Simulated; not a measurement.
# SeS: one candidate structure

Where does SeS go from the start given, zinc blende type (F-43m, No. 216)?

Computed with an electronic-structure code (DFT PBE, scalar-relativistic, plane waves, PAW, unless a step's input says otherwise).

## 1. The system as given

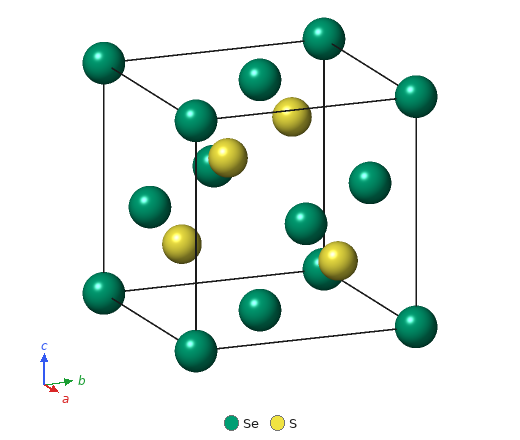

Start, viewed slightly off an axis; selenium teal, sulfur yellow. Atoms on the faces are drawn again on the opposite ones. The cell drawn here is the conventional one.

Coordinates:

```cif
data_structure
_symmetry_space_group_name_H-M 'F-43m'
_symmetry_Int_Tables_number 216
_cell_length_a 5.9510
_cell_length_b 5.9510
_cell_length_c 5.9510
_cell_angle_alpha 90.000
_cell_angle_beta 90.000
_cell_angle_gamma 90.000
_cell_volume 210.75
loop_
_atom_site_label
_atom_site_type_symbol
_atom_site_symmetry_multiplicity
_atom_site_Wyckoff_symbol
_atom_site_fract_x
_atom_site_fract_y
_atom_site_fract_z
_atom_site_occupancy
Se1 Se 4 a 0.00000 0.00000 0.00000 1
S1 S 4 c 0.25000 0.25000 0.25000 1
```

## 2. Probe: one point at the start

input.yaml

```yaml
crystal:
  lattice:
    - [0.0, 2.9755030445, 2.9755030445]
    - [2.9755030445, 0.0, 2.9755030445]
    - [2.9755030445, 2.9755030445, 0.0]
  atoms:
    - { symbol: Se, position: [0.0, 0.0, 0.0] }
    - { symbol: S, position: [0.75, 0.75, 0.75] }
basis:
  ecutwfc: 420
kpoints:
  mp_grid: { grid: [6, 6, 6] }
hamiltonian:
  xc: pbe
scf:
  occupations: { method: gaussian, width: 0.1 }
  lower_state_search: "off"
output:
  forces: true
  stress: true
  eigenvalues: true
```

Launch:

```sh
$ dft run input.yaml --threads 1 --pin off --max-ram 2560MiB --backend cpu --events-out ev --progress --plain --runs-dir out
```

Standard output, shortened:

```text
[...]
SCF converged after 6 iterations
Free energy (F): -6369.657256 eV
[...]
E sigma→0 (E₀):  -6369.651832 eV
Entropy (-TS):   -0.010848 eV (-5.424 meV/atom)
Fermi energy:    5.866725 eV
[...]
--- Forces (eV/Å), atoms counted from 1 ---
  atom   1  Se     0.00000000    -0.00000000     0.00000000
  atom   2  S     -0.00000000     0.00000000    -0.00000000
[...]
--- Stress (GPa, compression-positive) ---
        2.571382       0.000000      -0.000000
       -0.000000       2.571382       0.000000
       -0.000000       0.000000       2.571382
  P = ⅓ Tr σ = 2.5714 GPa (25.714 kbar)
--- Band table (eV; the first three rows and the last of 16) ---
  k-point 0: bands = ["-42.8729", "-42.8729", "-42.8729", "-42.8718", "-42.8718", "-10.0092", "-3.6766", "2.0434", "2.0434", "2.0434", "4.9711", "4.9711", "4.9711", "10.7954", "13.5212"]
[...]
```

Wall time 2 s (1 thread of Intel Xeon Platinum 8488C (Sapphire Rapids), shared host); peak memory 0.34 GiB.

From the probe: pressure 2.6 GPa, largest force 0.00 eV/Å, gap on this mesh none (metal). The gap decides the next run's mesh: 16×16×16 points.

## 3. Full relaxation

Changes to input.yaml since step 2:

```diff
@@ -11,3 +11,3 @@
 kpoints:
-  mp_grid: { grid: [6, 6, 6] }
+  mp_grid: { grid: [16, 16, 16] }
 hamiltonian:
@@ -16,3 +16,2 @@
   occupations: { method: gaussian, width: 0.1 }
-  lower_state_search: "off"
 output:
@@ -21 +20,6 @@
   eigenvalues: true
+relax:
+  adjacent_minimum: "off"
+  f_tol: 0.01
+  max_steps: 80
+  cell: { stress_tol: 0.05 }
```

Launch:

```sh
$ dft run input.yaml --threads 1 --pin off --max-ram 2560MiB --backend cpu --events-out ev --progress --plain --runs-dir out
```

Standard output:

```text
Warning: RAYON_NUM_THREADS=1 ignored (pool sized by the plan → 1); use --threads N
Engine: dft, x86_64-unknown-linux-gnu
Pseudopotentials: kind: paw
Pseudopotential: Se, paw, valence charge 16, recommended cutoff 420 eV (normal), Se.paw
Pseudopotential: S, paw, valence charge 6, recommended cutoff 420 eV (normal), S.paw
Functional definition: PBE
  parameter kappa = 0.804
  parameter beta = 0.06672455060314922
  exchange = pbe_x(kappa = kappa, mu = beta*pi^2/3)
  correlation = pbe_c(beta = beta)
Crystal: 2 atoms, lattice volume = 52.688 Å³
Basis set: ecut = 420 eV, 965 PW (Γ), exchange–correlation on 60×60×60 points (8 copies of the dense FFT grid, shifted against one another)
Bands: 15, of which v1, the nominal top of the filled ones, is band 11 counted from 1 (10 counted from 0)
Symmetry: 24 space group operations
Space group: F-43m (ITA 216), of the structure as read, at distance tolerance 3.7e-5 Å
k-points: 145 of 4096 (time reversal used)
Non-local potential: Se, projectors of the file, l = 0: 2, l = 1: 2, l = 2: 3, l = 3: 1
Non-local potential: S, projectors of the file, l = 0: 2, l = 1: 2, l = 2: 2
PAW form: soft (Blöchl's): semilocal exchange-correlation on the pseudo side does not see the compensation charge
PAW one-centre angular grid: Se, 590 points (default); XC on 64 Gauss nodes
PAW one-centre angular grid: S, 110 points (default); XC on 64 Gauss nodes
Initial density: superposition of atomic densities (neutral atoms: chi_scale 0, normalization atom), corrected by the library's trained network
Initial wavefunctions: pseudopotential atomic-orbital guess
Functional: x = pbe(κ = 0.804, μ = 0.2195149727645171), c = pbe(β = 0.06672455060314922)
SCF iter   1: F=—  HF=-6369.653749 eV  |F-HF|=—  |Δ(HF+E_count)|=         —  Δρ=1.87e-3  dr2=1.61e-3  ethr=1.77e-3  ⟨swp⟩=5.4  Hψ=11670  notcnv=0
preconditioner: auto → LDOS  [metal: Δε(μ)=0.006 eV  Ē_g=10.529 eV  σ=0.100 eV  W_gap=0.03  n_scr=14 (ndim 8)  ℏωp=17.7 eV  f_vac=0.093  D(μ)=1.94/eV (n_scr^D=14)  β→1.0]
SCF iter   2: F=—  HF=-6369.653219 eV  |F-HF|=—  |Δ(HF+E_count)|=   5.30e-4  Δρ=4.92e-4  dr2=1.41e-4  ethr=7.32e-6  ⟨swp⟩=2.1  Hψ=4186  notcnv=0
SCF iter   3: F=—  HF=-6369.653227 eV  |F-HF|=—  |Δ(HF+E_count)|=   7.26e-6  Δρ=1.82e-4  dr2=3.69e-5  ethr=6.39e-7  ⟨swp⟩=2.7  Hψ=3716  notcnv=0
SCF iter   4: F=—  HF=-6369.653218 eV  |F-HF|=—  |Δ(HF+E_count)|=   8.29e-6  Δρ=7.57e-5  dr2=2.52e-6  ethr=1.68e-7  ⟨swp⟩=2.0  Hψ=3788  notcnv=0
SCF iter   5: F=—  HF=-6369.653214 eV  |F-HF|=—  |Δ(HF+E_count)|=   3.85e-6  Δρ=2.31e-5  dr2=2.47e-7  ethr=1.15e-8  ⟨swp⟩=2.0  Hψ=3787  notcnv=0
SCF iter   6: F=-6369.653214 eV  HF=-6369.653214 eV  |F-HF|=1.74e-9  |Δ(HF+E_count)|=   4.01e-8  Δρ=2.82e-6  dr2=5.32e-9  ethr=4.55e-10  ⟨swp⟩=5.0  Hψ=9618  notcnv=0
SCF 1 converged in 6 iterations: F = -6369.653214 eV  dr2 = 5.32e-9
relax step   1: F+E_penalty+E_count = -6369.65321434 eV  Δ(F+E_penalty+E_count) = +0.000e0 eV  max|allowed force component| = 3.793e-16 eV/Å  Δτ_max = 0.0000 Å  P = +2.652 GPa  Ω = 52.688 Å³  (6 SCF iters, dr2 threshold 1.00e-7 eV, accepted)
Crystal: 2 atoms, lattice volume = 55.473 Å³
Basis set: ecut = 420 eV, 1067 PW (Γ), exchange–correlation on 60×60×60 points (8 copies of the dense FFT grid, shifted against one another)
Initial density: handed on by an earlier stage of this run
Initial wavefunctions: those handed on with the density
iter 1 solved again at ethr=4.20e-6 eV; its pass at ethr=3.10e-3 eV (dr2=9.24e-4 eV) is discarded
SCF iter   1: F=—  HF=-6369.677594 eV  |F-HF|=—  |Δ(HF+E_count)|=         —  Δρ=9.33e-4  dr2=8.75e-4  ethr=4.20e-6  ⟨swp⟩=2.0  Hψ=14622  notcnv=0
preconditioner: auto → LDOS  [metal: Δε(μ)=0.030 eV  Ē_g=10.340 eV  σ=0.100 eV  W_gap=0.16  n_scr=14 (ndim 8)  ℏωp=17.3 eV  f_vac=0.115  D(μ)=1.94/eV (n_scr^D=14)  β→1.0]
SCF iter   2: F=—  HF=-6369.677342 eV  |F-HF|=—  |Δ(HF+E_count)|=   2.52e-4  Δρ=2.97e-4  dr2=6.86e-5  ethr=3.98e-6  ⟨swp⟩=3.0  Hψ=3847  notcnv=0
SCF iter   3: F=—  HF=-6369.677362 eV  |F-HF|=—  |Δ(HF+E_count)|=   2.03e-5  Δρ=9.30e-5  dr2=6.40e-6  ethr=3.12e-7  ⟨swp⟩=2.0  Hψ=3789  notcnv=0
SCF iter   4: F=—  HF=-6369.677346 eV  |F-HF|=—  |Δ(HF+E_count)|=   1.54e-5  Δρ=3.23e-5  dr2=7.50e-7  ethr=2.91e-8  ⟨swp⟩=2.0  Hψ=3794  notcnv=0
SCF iter   5: F=-6369.677347 eV  HF=-6369.677347 eV  |F-HF|=4.03e-9  |Δ(HF+E_count)|=   2.46e-7  Δρ=3.18e-6  dr2=8.45e-9  ethr=9.09e-10  ⟨swp⟩=5.2  Hψ=10456  notcnv=0
SCF 2 converged in 5 iterations: F = -6369.677347 eV  dr2 = 8.45e-9
relax step   2: F+E_penalty+E_count = -6369.67734670 eV  Δ(F+E_penalty+E_count) = -2.413e-2 eV  max|allowed force component| = 3.469e-16 eV/Å  Δτ_max = 0.0000 Å  P = +0.235 GPa  Ω = 55.473 Å³  energy of the carried Pulay correction = -1.084e-4 eV  (5 SCF iters, dr2 threshold 2.00e-7 eV, accepted)
Crystal: 2 atoms, lattice volume = 55.760 Å³
iter 1 solved again at ethr=4.85e-8 eV; its pass at ethr=3.10e-3 eV (dr2=1.07e-5 eV) is discarded
SCF iter   1: F=—  HF=-6369.677558 eV  |F-HF|=—  |Δ(HF+E_count)|=         —  Δρ=8.91e-5  dr2=8.10e-6  ethr=4.85e-8  ⟨swp⟩=2.1  Hψ=13729  notcnv=0
preconditioner: auto → LDOS  [metal: Δε(μ)=0.033 eV  Ē_g=10.326 eV  σ=0.100 eV  W_gap=0.18  n_scr=14 (ndim 8)  ℏωp=17.2 eV  f_vac=0.114  D(μ)=1.94/eV (n_scr^D=14)  β→1.0]
SCF iter   2: F=—  HF=-6369.677562 eV  |F-HF|=—  |Δ(HF+E_count)|=   3.94e-6  Δρ=2.82e-5  dr2=6.28e-7  ethr=3.68e-8  ⟨swp⟩=3.0  Hψ=3855  notcnv=0
SCF iter   3: F=—  HF=-6369.677562 eV  |F-HF|=—  |Δ(HF+E_count)|=   1.36e-7  Δρ=8.95e-6  dr2=5.91e-8  ethr=6.30e-10  ⟨swp⟩=5.8  Hψ=10911  notcnv=0
SCF iter   4: F=-6369.677562 eV  HF=-6369.677562 eV  |F-HF|=1.85e-9  |Δ(HF+E_count)|=   1.46e-7  Δρ=3.12e-6  dr2=7.10e-9  ethr=2.69e-10  ⟨swp⟩=5.0  Hψ=9646  notcnv=0
SCF 3 converged in 4 iterations: F = -6369.677562 eV  dr2 = 7.10e-9
relax step   3: F+E_penalty+E_count = -6369.67756227 eV  Δ(F+E_penalty+E_count) = -2.156e-4 eV  max|allowed force component| = 3.562e-16 eV/Å  Δτ_max = 0.0000 Å  P = +0.018 GPa  Ω = 55.760 Å³  energy of the carried Pulay correction = -1.192e-4 eV  (4 SCF iters, dr2 threshold 1.39e-7 eV, accepted)
Initial wavefunctions: pseudopotential atomic-orbital guess (no wavefunctions were taken with the density)
iter 1 solved again at ethr=1.75e-7 eV; its pass at ethr=3.10e-3 eV (dr2=3.84e-5 eV) is discarded
SCF iter   1: F=—  HF=-6369.671316 eV  |F-HF|=—  |Δ(HF+E_count)|=         —  Δρ=5.55e-4  dr2=5.36e-6  ethr=1.75e-7  ⟨swp⟩=3.0  Hψ=17485  notcnv=0
preconditioner: auto → LDOS  [metal: Δε(μ)=0.033 eV  Ē_g=10.330 eV  σ=0.100 eV  W_gap=0.18  n_scr=14 (ndim 8)  ℏωp=17.2 eV  f_vac=0.114  D(μ)=1.94/eV (n_scr^D=14)  β→1.0]
SCF iter   2: F=—  HF=-6369.677674 eV  |F-HF|=—  |Δ(HF+E_count)|=   6.36e-3  Δρ=3.06e-5  dr2=1.02e-6  ethr=2.43e-8  ⟨swp⟩=2.1  Hψ=3106  notcnv=0
SCF iter   3: F=—  HF=-6369.677673 eV  |F-HF|=—  |Δ(HF+E_count)|=   1.18e-6  Δρ=1.44e-5  dr2=1.86e-7  ethr=4.62e-9  ⟨swp⟩=2.0  Hψ=2817  notcnv=0
SCF iter   4: F=—  HF=-6369.677675 eV  |F-HF|=—  |Δ(HF+E_count)|=   1.62e-6  Δρ=2.81e-6  dr2=4.44e-9  ethr=8.46e-10  ⟨swp⟩=2.1  Hψ=3159  notcnv=0
SCF iter   5: F=—  HF=-6369.677675 eV  |F-HF|=—  |Δ(HF+E_count)|=   3.57e-9  Δρ=1.05e-6  dr2=8.14e-10  ethr=2.02e-11  ⟨swp⟩=2.0  Hψ=3792  notcnv=0
SCF iter   6: F=—  HF=-6369.677675 eV  |F-HF|=—  |Δ(HF+E_count)|=   2.92e-9  Δρ=2.93e-7  dr2=7.79e-11  ethr=3.70e-12  ⟨swp⟩=2.0  Hψ=3790  notcnv=0
SCF iter   7: F=-6369.677675 eV  HF=-6369.677675 eV  |F-HF|=1.82e-12  |Δ(HF+E_count)|=  1.15e-10  Δρ=4.62e-8  dr2=2.22e-12  ethr=1.00e-12  ⟨swp⟩=5.7  Hψ=8841  notcnv=0
SCF 4 converged in 7 iterations: F = -6369.677675 eV  dr2 = 2.22e-12
relax step   4: F+E_penalty+E_count = -6369.67767488 eV  Δ(F+E_penalty+E_count) = -1.126e-4 eV  max|allowed force component| = 3.469e-16 eV/Å  Δτ_max = 0.0000 Å  P = +0.018 GPa  Ω = 55.760 Å³  stress off target by 1.75e-2 GPa  SCF on the basis re-selected at this cell (its energy is not comparable with the rows above)  (7 SCF iters)
basis re-selected at this cell: Δ(F+E_penalty+E_count) = -1.126e-4 eV, ΔP = -0.001 GPa vs the last step (what re-selecting the basis moved, of the pressure what is left beyond the Pulay correction that the steps carried, after the strain that the cell walked since its last selection, with what the two solves' SCF thresholds leave and, on support functions, any second-order correction that the steps lacked; it is no measure of the basis error at this ecutwfc). This SCF's stress stands 1.75e-2 GPa from its target on what of the cell is left free (relax.cell.stress_tol is 5.00e-2 GPa) and its largest allowed force component is 3.47e-16 eV/Å (relax.f_tol is 1.00e-2 eV/Å): within both
SCF converged after 7 iterations
Free energy (F): -6369.677675 eV
Harris-Foulkes:  -6369.677675 eV  (|F-HF|=1.82e-12)
Internal energy: -6369.667987 eV  (E = F + TS)
E sigma→0 (E₀):  -6369.672831 eV
Entropy (-TS):   -0.009688 eV (-4.844 meV/atom)
Fermi energy:    5.174007 eV
--- Per-component energies (eV) ---
  E_band       = -450.983060
  E_kinetic    = 218.639061
  E_local      = -2946.630994  (includes V_loc(G=0)·N_el)
  E_nonlocal   = -564.266247
  E_hartree    = 1405.232563
  E_xc         = -198.117275
  E_vxc        = -181.232879  (∫ρ·V_xc dr)
  E_paw        = -2512.315312  (= ΣΔE_a)
  E_vpaw       = 212.043373  (= ΣTr[D̂ρ^β])
  E_aug_tail   = -0.000570  (compensation charges beyond the density's cutoff)
  E_ewald      = -1772.209213
  E_smearing   = -0.009688  (= −TS)
  E_closure    = -0.000000  (closes the sum)
  Σ components = -6369.677675   (vs F -6369.677675, Δ=0.00e0)
--- Forces (eV/Å), atoms counted from 1 ---
  atom   1  Se     0.00000000    -0.00000000    -0.00000000
  atom   2  S     -0.00000000     0.00000000     0.00000000
  max |Σ_I F_I| component: 3.42e-16 eV/Å
--- Stress (GPa, compression-positive) ---
        0.017546      -0.000000      -0.000000
       -0.000000       0.017546      -0.000000
       -0.000000      -0.000000       0.017546
  P = ⅓ Tr σ = 0.0175 GPa (0.175 kbar)
--- Band table (eV; the first three rows and the last of 145) ---
  k-point 0: bands = ["-43.4759", "-43.4759", "-43.4759", "-43.4753", "-43.4753", "-10.2882", "-4.5597", "1.5672", "1.5672", "1.5672", "4.3657", "4.3657", "4.3657", "10.1027", "12.9296"]
  k-point 1: bands = ["-43.4759", "-43.4759", "-43.4759", "-43.4753", "-43.4753", "-10.2599", "-4.6392", "1.5292", "1.5292", "1.5609", "4.4161", "4.4220", "4.4220", "10.2338", "12.8147"]
  k-point 2: bands = ["-43.4759", "-43.4759", "-43.4759", "-43.4753", "-43.4753", "-10.1760", "-4.8630", "1.4287", "1.4287", "1.5283", "4.5738", "4.5738", "4.5849", "10.5905", "12.5913"]
  k-point 144: bands = ["-43.4759", "-43.4758", "-43.4758", "-43.4753", "-43.4752", "-8.1763", "-7.9323", "-0.1983", "-0.1889", "3.8102", "4.3028", "6.4634", "6.8090", "11.0788", "11.5480"]
--- Relaxed structure (3 steps of the walk, 3 accepted, 1 SCFs on fresh bases) ---
  F+E_penalty+E_count = -6369.67767488 eV   max|allowed force component| = 3.469e-16 eV/Å   (the final SCF, on the basis selected at the relaxed cell)
  cell:  # Å, volume = 55.7600 Å³
    - [1.9871950928292798e-33, 3.032245183686604, 3.032245183686604]
    - [3.032245183686604, -9.935975464146399e-33, 3.032245183686604]
    - [3.032245183686604, 3.032245183686604, -7.744965490001295e-33]
  atoms:
    - { symbol: Se, position: [-3.290248316856813e-33, 3.0097681324690196e-33, 3.0313435312680803e-33] }
    - { symbol: S, position: [0.7499999999999999, 0.7499999999999999, 0.7499999999999999] }
```

Wall time 65 s (1 thread of Intel Xeon Platinum 8488C (Sapphire Rapids), shared host); peak memory 0.49 GiB.

Relaxation path:

| step | energy from step 1 (eV/cell) | largest force component (eV/Å) | pressure (GPa) | volume (Å³) |
| --- | --- | --- | --- | --- |
| 1 | 0.0000 | 0.0000 | 2.65 | 52.69 |
| 2 | -0.0241 | 0.0000 | 0.24 | 55.47 |
| 3 | -0.0243 | 0.0000 | 0.02 | 55.76 |
| 4 | -0.0245 | 0.0000 | 0.02 | 55.76 |

Step 1 is the start. Step 4 repeats the geometry before it on a plane-wave basis chosen anew for that cell, so its energy need not be comparable with the rows above.

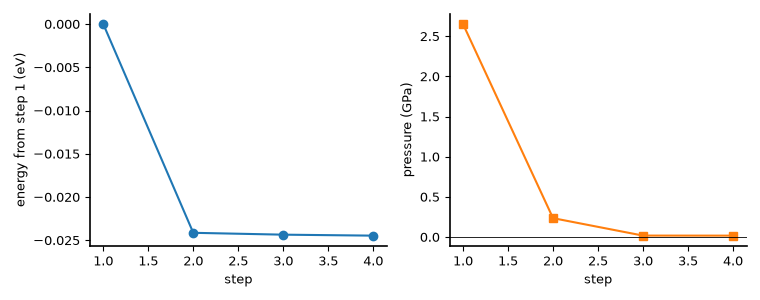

Energy and pressure along the relaxation.

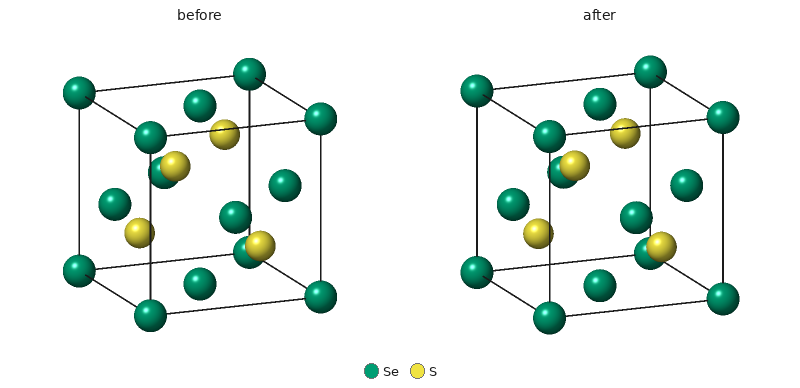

The structure before (left) and after (right) the relaxation, drawn at the same scale.

Lengths and angles in the start's conventional setting:

|  | before | after | change |
| --- | --- | --- | --- |
| a (Å) | 5.951 | 6.064 | +1.9 % |
| b (Å) | 5.951 | 6.064 | +1.9 % |
| c (Å) | 5.951 | 6.064 | +1.9 % |
| volume (Å³/atom) | 26.34 | 27.88 | +5.8 % |
| shortest distance (Å) | 2.577 | 2.626 | +1.9 % |
| space group (0.01 Å) | F-43m | F-43m | same |

The run keeps the 24 symmetry operations of the start, so it could not have lowered the symmetry.

## 4. Changed: ecutwfc 550 eV, xc pbesol, scf.algorithm density_mixing

input.yaml

```yaml
crystal:
  lattice:
    - [0.0, 3.0322451837, 3.0322451837]
    - [3.0322451837, 0.0, 3.0322451837]
    - [3.0322451837, 3.0322451837, 0.0]
  atoms:
    - { symbol: Se, position: [0.0, 0.0, 0.0] }
    - { symbol: S, position: [0.75, 0.75, 0.75] }
basis:
  ecutwfc: "550 eV"
kpoints:
  mp_grid: { grid: [16, 16, 16] }
hamiltonian:
  xc: pbesol
scf:
  occupations: { method: gaussian, width: 0.1 }
  algorithm: density_mixing
output:
  forces: true
  eigenvalues: true
  stress: true
```

Launch:

```sh
$ dft run input.yaml --threads 1 --pin off --max-ram 2560MiB --backend cpu --events-out ev --progress --plain --runs-dir out
```

Standard output, shortened:

```text
Warning: RAYON_NUM_THREADS=1 ignored (pool sized by the plan → 1); use --threads N
[...]
[... 3 set-up lines as earlier in the session ...]
Functional definition: PBEsol
[...]
Crystal: 2 atoms, lattice volume = 55.760 Å³
Basis set: ecut = 550 eV, 1639 PW (Γ), exchange–correlation on 72×72×72 points (8 copies of the dense FFT grid, shifted against one another)
Bands: 15, of which v1, the nominal top of the filled ones, is band 11 counted from 1 (10 counted from 0)
[... 1 set-up line as earlier in the session ...]
Space group: F-43m (ITA 216), of the structure as read, at distance tolerance 3.8e-5 Å
k-points: 145 of 4096 (time reversal used)
[...]
SCF iter   1: F=—  HF=-6307.664627 eV  |F-HF|=—  |Δ(HF+E_count)|=         —  Δρ=3.91e-3  dr2=1.58e-2  ethr=1.77e-3  ⟨swp⟩=5.2  Hψ=11599  notcnv=0
[...]
SCF iter   6: F=-6307.659783 eV  HF=-6307.659783 eV  |F-HF|=6.67e-9  |Δ(HF+E_count)|=   2.86e-7  Δρ=3.71e-6  dr2=1.35e-8  ethr=4.55e-10  ⟨swp⟩=5.6  Hψ=9813  notcnv=0
[...]
SCF converged after 6 iterations
Free energy (F): -6307.659783 eV
[...]
E sigma→0 (E₀):  -6307.654960 eV
Entropy (-TS):   -0.009647 eV (-4.823 meV/atom)
Fermi energy:    5.061524 eV
[...]
--- Forces (eV/Å), atoms counted from 1 ---
  atom   1  Se     0.00000000    -0.00000000     0.00000000
  atom   2  S     -0.00000000     0.00000000     0.00000000
[...]
--- Stress (GPa, compression-positive) ---
       -2.279384       0.000000      -0.000000
        0.000000      -2.279384       0.000000
       -0.000000       0.000000      -2.279384
  P = ⅓ Tr σ = -2.2794 GPa (-22.794 kbar)
--- Band table (eV; the first three rows and the last of 145) ---
  k-point 0: bands = ["-43.6085", "-43.6085", "-43.6085", "-43.6078", "-43.6078", "-10.3896", "-4.6375", "1.4609", "1.4609", "1.4609", "4.2528", "4.2528", "4.2528", "9.7676", "12.7608"]
[...]
```

Run time: 15 s. Hardware: 1 thread of Intel Xeon Platinum 8488C (Sapphire Rapids), shared host; peak memory 0.53 GiB.

```tsv
run	ending	energy change	pressure (GPa)	gap (eV)	force (eV/Å)	cycles	time
step 3	converged	-	0.0	0.00	0.00	-	65 s
variant	converged	not comparable	-2.3	0.00	0.00	6	15 s
```

A change of functional puts the total energy on another scale; the pressure goes from 0.0 to -2.3 GPa. The cutoff changed too.

## 5. Stability test: the unmoved cell on a coarse mesh

input.yaml

```yaml
crystal:
  lattice:
    - [3.0322451837, 3.0322451837, 0.0]
    - [3.0322451837, -3.0322451837, 6.0644903674]
    - [3.0322451837, -3.0322451837, -6.0644903674]
  atoms:
    - { symbol: Se, position: [0.5, 0.0, 0.5] }
    - { symbol: Se, position: [0.0, 0.5, 0.5] }
    - { symbol: Se, position: [0.0, 0.0, 1.0] }
    - { symbol: Se, position: [0.5, 0.5, 1.0] }
    - { symbol: S, position: [0.5, 0.375, 0.625] }
    - { symbol: S, position: [1.0, 0.875, 0.625] }
    - { symbol: S, position: [1.0, 0.375, 0.125] }
    - { symbol: S, position: [0.5, 0.875, 0.125] }
basis:
  ecutwfc: 420
kpoints:
  mp_grid: { grid: [6, 4, 4] }
hamiltonian:
  xc: pbe
scf:
  occupations: { method: gaussian, width: 0.1 }
output:
  forces: true
  stress: true
  eigenvalues: true
```

Launch:

```sh
$ dft run input.yaml --threads 1 --pin off --max-ram 2560MiB --backend cpu --events-out ev --progress --plain --runs-dir out
```

Standard output, shortened:

```text
[...]
SCF converged after 6 iterations
Free energy (F): -25478.694211 eV
[...]
E sigma→0 (E₀):  -25478.670738 eV
Entropy (-TS):   -0.046947 eV (-5.868 meV/atom)
Fermi energy:    5.161556 eV
[...]
--- Forces (eV/Å), atoms counted from 1 ---
  atom   1  Se    -0.00000000     0.00000000     0.00576413
  atom   2  Se     0.00000000     0.00000000     0.00576413
  atom   3  Se    -0.00000000     0.00000000     0.00576413
  atom   4  Se    -0.00000000     0.00000000     0.00576413
  atom   5  S     -0.00000000    -0.00000000    -0.00576673
  atom   6  S     -0.00000000    -0.00000000    -0.00576673
  atom   7  S     -0.00000000    -0.00000000    -0.00576673
  atom   8  S     -0.00000000    -0.00000000    -0.00576673
[...]
--- Stress (GPa, compression-positive) ---
       -0.013091       0.216408       0.000000
        0.216408      -0.013091      -0.000000
        0.000000      -0.000000      -0.039225
  P = ⅓ Tr σ = -0.0218 GPa (-0.218 kbar)
--- Band table (eV; the first three rows and the last of 28) ---
[...]
```

Wall time 22 s (1 thread of Intel Xeon Platinum 8488C (Sapphire Rapids), shared host); peak memory 0.56 GiB.

The cell is 4 times the relaxed one, so that distortions of longer period can show.

[end of part 1 of 2]
